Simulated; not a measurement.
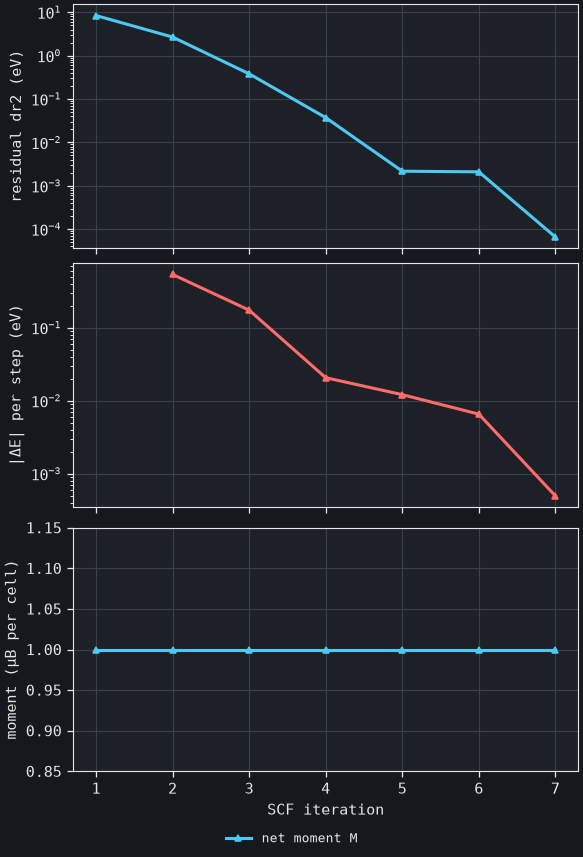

The plot shows the SCF iterations of a calculation: density residual dr2, step-to-step change of the Harris–Foulkes energy, magnetic moments. dr2 is the charge part; the magnetisation has a residual of its own.

KYbS2 (4 atoms in the cell), run with an electronic-structure code.

```
crystal:
  lattice:
    - [1.987989373713, 1.147766200076, 7.217160038897]
    - [-1.987989373713, 1.147766200076, 7.217160038897]
    - [0.0, -2.295532400102, 7.217160038905]
  atoms:
    - { symbol: K, position: [0.5, 0.5, 0.5] }
    - { symbol: Yb, position: [0.0, 0.0, 0.0], spin: 1.0 }
    - { symbol: S, position: [0.2667, 0.2667, 0.2667] }
    - { symbol: S, position: [0.7333, 0.7333, 0.7333] }
  symmetry: { detect: false }
basis:
  ecutwfc: 420
  ecutrho_ratio: 4
kpoints:
  mp_grid: { grid: [8, 8, 8] }
hamiltonian:
  xc: pbe
  hubbard: { sites: [{ species: Yb, l: f, u_eff: 7.0 }] }
  pseudopotentials: { kind: paw, source: dft }
scf:
  occupations: { method: gaussian, width: 0.05 }
output:
  forces: true
  stress: true
  write_density: true
  write_potential: true
  elf: true
  volumetric_format: npy
magnetization:
  spin_polarized: true
```

Command:
```bash
dft run input.yaml --threads 4 --pin off --max-ram 9216MiB --backend cpu --events-out ev --progress --plain --runs-dir out
```

> How did this run end?

It was still iterating, at step 7, when the time limit ended it. The residual goes from 8 at the first step to 7 × 10⁻⁵ at the last.

> How do the moments develop?

The net moment stays at 1.0 μB per cell, though in an unconverged run this needn't be final.

The run behind this (4 atoms in its input) was stopped at its time limit after 70 s of wall time on 4 threads of Arm Neoverse V1, with a peak memory of 1.5 GiB. The host was shared with other jobs. The program was a development build.
